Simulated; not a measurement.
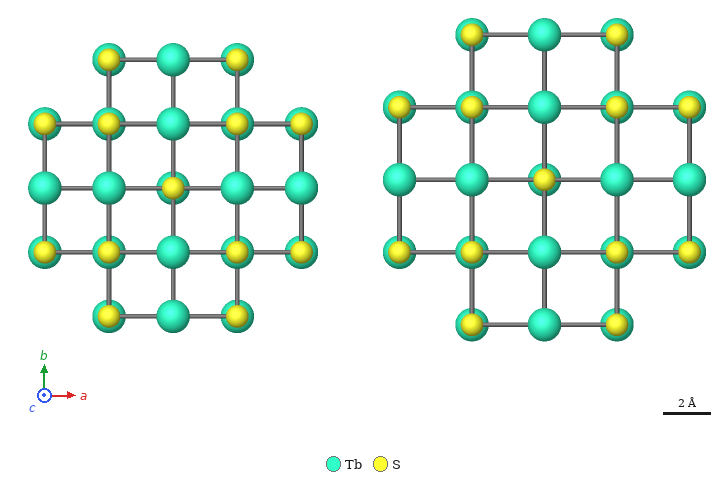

Two geometries of solid TbS (a generated structure, set up in Fm-3m) (coarse preliminary run), drawn at one scale. One is the start of a relaxation, the other its converged end. The picture is a ball-and-stick view of the conventional cell (4 times the calculation's cell), seen along the c axis. Lengths and directions refer to the drawn axes.

Method: DFT PBE, scalar-relativistic, plane waves, PAW; 4f electrons in the core of a trivalent norm-conserving potential. Set-up: plane-wave cutoff 690 eV; k-point mesh 6 × 6 × 6; occupations gaussian; smearing width 0.1 eV; no spin polarisation; cell and atoms relaxed; force threshold 0.04 eV/Å; at most 70 steps.

### Which geometry has the lower energy?

The left one is the relaxed one. The energy falls by 622 meV per atom in 4 accepted moves (5 points after the start). All forces vanish by symmetry, so only the cell relaxes. The pressure goes from −14.67 to 0.03 GPa. At 1 point the geometry stayed and the basis and grid were re-selected for the new cell (energy shift of 0.1 meV per atom at most each time). No atom moves by more than 0.005 Å relative to the cell. The drawn cell changes as follows: a = b = c 6.264 → 5.544 Å (−11.5 %); the volume changes by −30.7 %. Near-neighbour distances that change, for instance: S–Tb 3.132 → 2.772 Å. The space group stays Fm-3m (No. 225).

Time and hardware: the PBE cell relaxation behind this (2 atoms in its input) needed 12 s (wall time) on one thread of Intel Xeon at 2.7 GHz, with a peak memory of 0.36 GiB. The command was `dft run input.yaml --threads 1 --pin off --max-ram 2560MiB --backend cpu --events-out ev --progress --plain --runs-dir out`. The host was shared, and the program was a development build.
